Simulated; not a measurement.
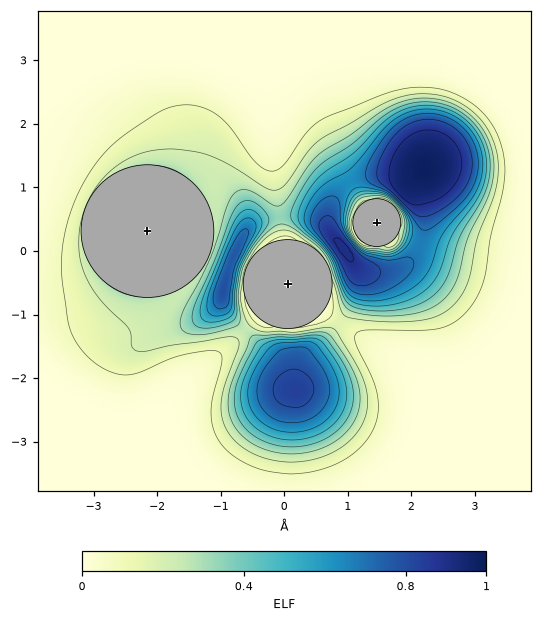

The electron localisation function on a plane through atoms (crosses mark nuclei in the plane; grey discs cover the cores).

These are results of isolated molecule in a Gaussian basis; Kohn-Sham density functional theory, functional PBE0, not measurements.

Candidates:
A. AlH$_{4}$PS
B. C$_{3}$H$_{2}$OZn (SMILES O=[C]1C=[CH][Zn]1)
C. CHAgFSi (SMILES [CH]=[Si](F)[Ag]) (doublet)

Q: Which system is this?

A: Candidate C: CHAgFSi on the plane of atoms C1, Si4 and Ag2, which holds C, Ag and Si. C–Si (1.70 Å): the ELF peaks at about 0.90 between the atoms (localised, covalent bonding). Si–Ag (2.36 Å): the ELF peaks at about 0.75 between the atoms.

Timing: 3 timed runs behind this (inputs of 5 to 7 atoms) needed 15 to 36 s of wall time each, on one thread of Intel Xeon at 2.5 GHz (Skylake/Cascade Lake). The hosts were shared, and the program was a development build.
